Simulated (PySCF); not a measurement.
# BH₇SeSi₂: NMR shifts at several levels of theory, part 2 of 2

PySCF 2.14.0. Atoms count from 0.

### 9 NMR shieldings: KT2/pcSseg-2

What the job is given:

```
{"job": {"kind": "nmr", "xc": "KT2", "basis": "pcSseg-2", "pop": false}, "charge": 0, "multiplicity": 1}
B     -1.499060     0.697568    -0.437285
Si    -1.270803    -0.969434     0.572863
Se     0.174202     0.880207     1.022007
Si     1.848524     0.226356    -0.420746
H     -2.354851     1.455842    -0.046968
H     -1.061230     0.777157    -1.560864
H     -1.970585    -1.282674     1.852306
H     -0.412897    -2.124543     0.174537
H      1.280466    -0.704725    -1.434221
H      2.922978    -0.441397     0.367952
H      2.378296     1.459587    -1.067348
```

With the program's defaults for keys left out, this is: GIAO KT2/pcSseg-2 NMR shielding, non-relativistic, gas phase.

Standard output:

```text
coarse grid: 42640 points
cycle   1  E = -3024.6210282177  dE = -9.794e-01  |g| = 6.617e-01  |ddm| = 2.428e+00
cycle   2  E = -3024.5165222699  dE =  1.045e-01  |g| = 6.698e-01  |ddm| = 1.177e+00
cycle   3  E = -3024.6400585262  dE = -1.235e-01  |g| = 3.173e-01  |ddm| = 1.101e+00
cycle   4  E = -3024.6748118076  dE = -3.475e-02  |g| = 4.703e-02  |ddm| = 3.331e-01
cycle   5  E = -3024.6750853676  dE = -2.736e-04  |g| = 2.948e-02  |ddm| = 8.254e-02
cycle   6  E = -3024.6753949362  dE = -3.096e-04  |g| = 1.205e-02  |ddm| = 4.429e-02
cycle   7  E = -3024.6754263642  dE = -3.143e-05  |g| = 1.840e-03  |ddm| = 1.224e-02
cycle   8  E = -3024.6754270353  dE = -6.711e-07  |g| = 7.319e-04  |ddm| = 2.609e-03
final grid: 85744 points
cycle   9  E = -3024.6754180119  dE =  2.387e-07  |g| = 1.285e-03  |ddm| = 3.327e-03
cycle  10  E = -3024.6754168408  dE =  1.171e-06  |g| = 2.353e-03  |ddm| = 3.955e-03
cycle  11  E = -3024.6754185476  dE = -1.707e-06  |g| = 1.912e-04  |ddm| = 2.508e-03
cycle  12  E = -3024.6754185556  dE = -7.904e-09  |g| = 3.247e-05  |ddm| = 2.028e-04
cycle  13  E = -3024.6754185560  dE = -4.002e-10  |g| = 4.987e-06  |ddm| = 4.354e-05
converged SCF energy = -3024.6754185560

GIAO shielding tensors (ppm)
atom      isotropic    diamagn.    paramagn.     s11        s22        s33       span
  0 B      123.312     192.080     -68.767     99.361    120.516    150.059     50.698
  1 Si     400.482     882.660    -482.178    363.422    407.099    430.926     67.505
  2 Se    2606.551    3008.069    -401.518   2292.487   2331.786   3195.382    902.895
  3 Si     388.638     882.165    -493.527    330.833    375.728    459.353    128.520
  4 H       28.566      28.601      -0.035     24.494     25.973     35.232     10.738
  5 H       28.740      29.784      -1.044     25.028     26.868     34.324      9.296
  6 H       27.153      28.786      -1.633     22.511     24.526     34.421     11.910
  7 H       27.460      29.912      -2.452     22.656     26.292     33.433     10.777
  8 H       27.328      29.645      -2.317     23.207     25.913     32.865      9.658
  9 H       26.395      28.278      -1.883     22.154     23.484     33.547     11.394
 10 H       26.454      28.202      -1.748     22.270     23.645     33.447     11.177
```

Run time: 33 s. Hardware: 1 thread of Intel Xeon 6975P-C, shared host; peak memory 1.1 GiB.

This run: δ B0 -25.0, Si3 -37.6, Si1 -49.5, Se2 -875, H8 4.45, H6 3.87 ppm (means over like atoms).

### 10 NMR shieldings: KT3/pcSseg-2

The job, as its differences from that of step 9:

```diff
@@ -1,2 +1,2 @@
-{"job": {"kind": "nmr", "xc": "KT2", "basis": "pcSseg-2", "pop": false}, "charge": 0, "multiplicity": 1}
+{"job": {"kind": "nmr", "xc": "KT3", "basis": "pcSseg-2", "pop": false}, "charge": 0, "multiplicity": 1}
 B     -1.499060     0.697568    -0.437285
```

With the program's defaults for keys left out, this is: GIAO KT3/pcSseg-2 NMR shielding, non-relativistic, gas phase.

Standard output:

```text
coarse grid: 42640 points
cycle   1  E = -3023.5576058074  dE = -1.005e+00  |g| = 6.434e-01  |ddm| = 2.468e+00
cycle   2  E = -3023.4608769078  dE =  9.673e-02  |g| = 6.354e-01  |ddm| = 1.168e+00
cycle   3  E = -3023.5780604881  dE = -1.172e-01  |g| = 3.089e-01  |ddm| = 1.073e+00
cycle   4  E = -3023.6111155717  dE = -3.306e-02  |g| = 4.186e-02  |ddm| = 3.144e-01
cycle   5  E = -3023.6113567429  dE = -2.412e-04  |g| = 2.909e-02  |ddm| = 8.074e-02
cycle   6  E = -3023.6116583517  dE = -3.016e-04  |g| = 1.066e-02  |ddm| = 4.197e-02
cycle   7  E = -3023.6116807416  dE = -2.239e-05  |g| = 1.732e-03  |ddm| = 1.025e-02
cycle   8  E = -3023.6116812966  dE = -5.549e-07  |g| = 6.855e-04  |ddm| = 2.356e-03
final grid: 85744 points
cycle   9  E = -3023.6116660718  dE =  1.191e-07  |g| = 1.136e-03  |ddm| = 3.483e-03
cycle  10  E = -3023.6116653046  dE =  7.673e-07  |g| = 1.962e-03  |ddm| = 3.314e-03
cycle  11  E = -3023.6116664822  dE = -1.178e-06  |g| = 1.407e-04  |ddm| = 2.067e-03
cycle  12  E = -3023.6116664865  dE = -4.333e-09  |g| = 2.804e-05  |ddm| = 1.559e-04
cycle  13  E = -3023.6116664868  dE = -2.619e-10  |g| = 6.730e-06  |ddm| = 3.937e-05
converged SCF energy = -3023.6116664868

GIAO shielding tensors (ppm)
atom      isotropic    diamagn.    paramagn.     s11        s22        s33       span
  0 B      122.838     192.021     -69.183     99.744    119.968    148.802     49.057
  1 Si     405.500     882.020    -476.520    374.825    408.586    433.089     58.264
  2 Se    2597.050    3008.910    -411.860   2280.441   2319.048   3191.662    911.221
  3 Si     395.832     881.288    -485.456    344.961    382.329    460.206    115.245
  4 H       28.809      28.819      -0.009     24.809     26.274     35.345     10.536
  5 H       28.960      30.231      -1.271     25.292     27.096     34.492      9.200
  6 H       27.475      29.125      -1.650     22.916     24.949     34.561     11.645
  7 H       27.741      30.370      -2.629     22.974     26.656     33.593     10.619
  8 H       27.609      30.139      -2.530     23.503     26.227     33.097      9.594
  9 H       26.765      28.692      -1.928     22.590     23.913     33.792     11.202
 10 H       26.820      28.633      -1.813     22.695     24.075     33.691     10.996
```

Run time: 33 s. Hardware: 1 thread of Intel Xeon 6975P-C, shared host; peak memory 1.1 GiB.

This run: δ B0 -24.2, Si3 -37.6, Si1 -47.3, Se2 -897, H8 4.29, H6 3.75 ppm (means over like atoms).

### 11 NMR shieldings: B97-D/pcSseg-2

The job, as its differences from that of step 10:

```diff
@@ -1,2 +1,2 @@
-{"job": {"kind": "nmr", "xc": "KT3", "basis": "pcSseg-2", "pop": false}, "charge": 0, "multiplicity": 1}
+{"job": {"kind": "nmr", "xc": "B97-D", "basis": "pcSseg-2", "pop": false}, "charge": 0, "multiplicity": 1}
 B     -1.499060     0.697568    -0.437285
```

Method: GIAO B97-D/pcSseg-2 NMR shielding, non-relativistic, gas phase.

Standard output:

```text
coarse grid: 42640 points
cycle   1  E = -3010.8330424346  dE = -1.030e+00  |g| = 8.284e-01  |ddm| = 2.509e+00
cycle   2  E = -3010.7427485681  dE =  9.029e-02  |g| = 7.470e-01  |ddm| = 1.135e+00
cycle   3  E = -3010.8494050872  dE = -1.067e-01  |g| = 3.492e-01  |ddm| = 1.082e+00
cycle   4  E = -3010.8905541417  dE = -4.115e-02  |g| = 7.154e-02  |ddm| = 3.868e-01
cycle   5  E = -3010.8914296138  dE = -8.755e-04  |g| = 2.676e-02  |ddm| = 8.500e-02
cycle   6  E = -3010.8916630130  dE = -2.334e-04  |g| = 1.415e-02  |ddm| = 4.304e-02
cycle   7  E = -3010.8917128735  dE = -4.986e-05  |g| = 1.827e-03  |ddm| = 1.458e-02
cycle   8  E = -3010.8917134821  dE = -6.087e-07  |g| = 7.174e-04  |ddm| = 2.549e-03
final grid: 85744 points
cycle   9  E = -3010.8917535586  dE = -3.382e-08  |g| = 1.215e-03  |ddm| = 3.786e-03
cycle  10  E = -3010.8917527202  dE =  8.384e-07  |g| = 2.134e-03  |ddm| = 3.482e-03
cycle  11  E = -3010.8917540035  dE = -1.283e-06  |g| = 2.004e-04  |ddm| = 2.169e-03
cycle  12  E = -3010.8917540112  dE = -7.772e-09  |g| = 4.479e-05  |ddm| = 2.077e-04
cycle  13  E = -3010.8917540118  dE = -6.066e-10  |g| = 1.317e-05  |ddm| = 6.131e-05
converged SCF energy = -3010.8917540118

GIAO shielding tensors (ppm)
atom      isotropic    diamagn.    paramagn.     s11        s22        s33       span
  0 B      119.126     191.717     -72.591     95.059    116.176    146.143     51.085
  1 Si     379.670     880.873    -501.203    349.396    383.891    405.723     56.326
  2 Se    2569.592    3006.437    -436.845   2223.292   2277.329   3208.157    984.865
  3 Si     371.635     879.966    -508.332    317.065    357.713    440.127    123.062
  4 H       28.811      29.048      -0.237     24.911     26.331     35.190     10.279
  5 H       28.972      30.247      -1.275     25.430     27.102     34.384      8.953
  6 H       27.438      29.125      -1.687     22.932     24.943     34.439     11.507
  7 H       27.717      30.354      -2.638     23.019     26.656     33.475     10.456
  8 H       27.575      30.143      -2.568     23.542     26.195     32.989      9.446
  9 H       26.717      28.724      -2.007     22.591     23.885     33.675     11.084
 10 H       26.776      28.653      -1.877     22.699     24.043     33.587     10.889
```

It took 33 s on 1 thread of Intel Xeon 6975P-C, shared host; peak memory 1.1 GiB.

Key values: δ B0 -22.8, Si3 -35.1, Si1 -43.1, Se2 -931, H8 4.37, H6 3.82 ppm (means over like atoms).

### 12 Nuclear shieldings: B3LYP/pcSseg-2

The job, as its differences from that of step 11:

```diff
@@ -1,2 +1,2 @@
-{"job": {"kind": "nmr", "xc": "B97-D", "basis": "pcSseg-2", "pop": false}, "charge": 0, "multiplicity": 1}
+{"job": {"kind": "nmr", "xc": "B3LYP", "basis": "pcSseg-2", "pop": false}, "charge": 0, "multiplicity": 1}
 B     -1.499060     0.697568    -0.437285
```

Method: GIAO B3LYP/pcSseg-2 NMR shielding, non-relativistic, gas phase.

Standard output:

```text
coarse grid: 42640 points
cycle   1  E = -3009.7304390626  dE = -1.026e+00  |g| = 9.857e-01  |ddm| = 2.461e+00
cycle   2  E = -3009.7065279597  dE =  2.391e-02  |g| = 8.182e-01  |ddm| = 7.891e-01
cycle   3  E = -3009.7756070313  dE = -6.908e-02  |g| = 1.876e-01  |ddm| = 6.132e-01
cycle   4  E = -3009.7834956283  dE = -7.889e-03  |g| = 6.103e-02  |ddm| = 2.084e-01
cycle   5  E = -3009.7847040579  dE = -1.208e-03  |g| = 8.415e-03  |ddm| = 6.545e-02
cycle   6  E = -3009.7847257990  dE = -2.174e-05  |g| = 3.959e-03  |ddm| = 1.313e-02
cycle   7  E = -3009.7847299445  dE = -4.145e-06  |g| = 8.817e-04  |ddm| = 4.460e-03
final grid: 85744 points
cycle   8  E = -3009.7847174333  dE =  2.478e-08  |g| = 1.183e-03  |ddm| = 2.795e-03
cycle   9  E = -3009.7847171492  dE =  2.840e-07  |g| = 1.702e-03  |ddm| = 2.271e-03
cycle  10  E = -3009.7847177136  dE = -5.644e-07  |g| = 7.508e-05  |ddm| = 1.345e-03
cycle  11  E = -3009.7847177151  dE = -1.497e-09  |g| = 1.483e-05  |ddm| = 9.119e-05
cycle  12  E = -3009.7847177152  dE = -6.321e-11  |g| = 3.357e-06  |ddm| = 1.858e-05
converged SCF energy = -3009.7847177152

GIAO shielding tensors (ppm)
atom      isotropic    diamagn.    paramagn.     s11        s22        s33       span
  0 B      118.595     189.863     -71.268     93.515    115.759    146.510     52.995
  1 Si     369.072     879.396    -510.324    339.671    370.099    397.446     57.775
  2 Se    2615.820    3004.292    -388.471   2273.990   2316.877   3256.594    982.605
  3 Si     361.559     878.481    -516.922    307.196    348.761    428.721    121.525
  4 H       28.846      29.073      -0.227     24.879     26.312     35.347     10.467
  5 H       29.014      29.965      -0.950     25.374     27.127     34.541      9.167
  6 H       27.445      28.963      -1.518     22.894     24.857     34.583     11.689
  7 H       27.729      30.015      -2.287     22.966     26.578     33.643     10.677
  8 H       27.605      29.774      -2.170     23.475     26.251     33.087      9.613
  9 H       26.777      28.529      -1.753     22.585     23.949     33.797     11.212
 10 H       26.814      28.463      -1.649     22.658     24.067     33.718     11.060
```

It took 26 s on 1 thread of Intel Xeon 6975P-C, shared host; peak memory 1.2 GiB.

In short: δ B0 -22.2, Si3 -37.0, Si1 -44.5, Se2 -940, H8 4.32, H6 3.80 ppm (means over like atoms).

### 13 Run by run: NMR shifts

Shifts (ppm), means over like atoms, with basis size and wall time:

```csv
run,H8,H6,H4,B0,Si3,Si1,Se2,functions,time
HF/pcSseg-2,4.05,3.69,2.35,-17.7,-39.5,-40.8,-895,283,17 s
LDA/pcSseg-2,4.70,4.13,2.63,-26.1,-34.8,-45.8,-903,283,28 s
PBE/pcSseg-2,4.51,3.94,2.56,-26.2,-37.1,-47.7,-903,283,33 s
BLYP/pcSseg-2,4.42,3.84,2.48,-23.8,-37.5,-47.2,-950,283,33 s
BP86/pcSseg-2,4.51,3.94,2.57,-25.1,-36.0,-45.9,-903,283,33 s
OPBE/pcSseg-2,4.46,3.94,2.63,-26.3,-36.3,-44.9,-869,283,33 s
KT2/pcSseg-2,4.45,3.87,2.52,-25.0,-37.6,-49.5,-875,283,33 s
KT3/pcSseg-2,4.29,3.75,2.47,-24.2,-37.6,-47.3,-897,283,33 s
B97-D/pcSseg-2,4.37,3.82,2.50,-22.8,-35.1,-43.1,-931,283,33 s
B3LYP/pcSseg-2,4.32,3.80,2.46,-22.2,-37.0,-44.5,-940,283,26 s
```

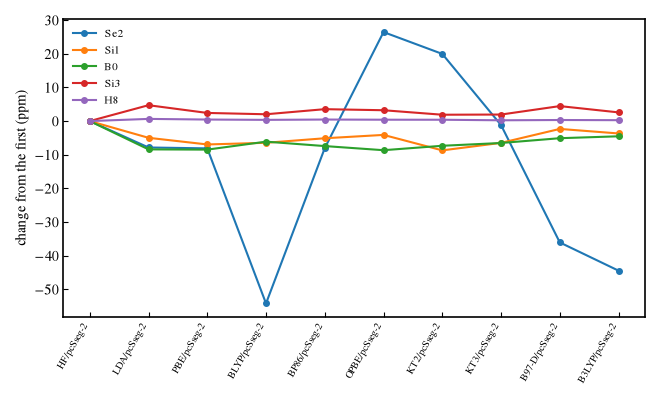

How five of the tabulated atoms move from run to run.

### 14 Summary of results

The summary covers parts 1 to 2.

| quantity | value |
| --- | --- |
| point group | C1 |
| rotational constants (main isotopes) | 3.75, 1.99, 1.65 GHz |
| 1H shifts against TMS (HF/pcSseg-2, means over atoms taken as alike) | 4.05, 3.69, 2.35 ppm |
| 11B shifts against BF3·OEt2 (HF/pcSseg-2) | -17.7 ppm |
| 29Si shifts against TMS (HF/pcSseg-2) | -39.5, -40.8 ppm |
| 77Se shifts against Me2Se (HF/pcSseg-2) | -895 ppm |
| range of the shift of Se2 | -950 to -869 ppm |

What this shows: Single values in the summary come from the first sound run of each kind (HF/pcSseg-2), which need not be the best level. The start of the PBE0/def2-SVP relaxation was shaken at random by about 0.01 Å, so part of the energy gained, and of the first lengths quoted, undoes that. Over 6 steps the energy fell by 0.260 eV; of the close pairs, Si1–Se2 changed most, 2.469 to 2.390 Å. In this geometry the neighbours of B0, Se2 aren't those of the formula as drawn (a contact has closed or a bond stretched), so the shifts belong to this structure. At HF/pcSseg-2: The largest span, 900 ppm, is at Se2, where the paramagnetic term is -195 ppm. Across the 10 runs the shift of Se2 moves most, between -950 (BLYP/pcSseg-2) and -869 ppm (OPBE/pcSseg-2). Spin-orbit coupling is left out, which matters for shieldings and couplings at and beside the heavy atoms.
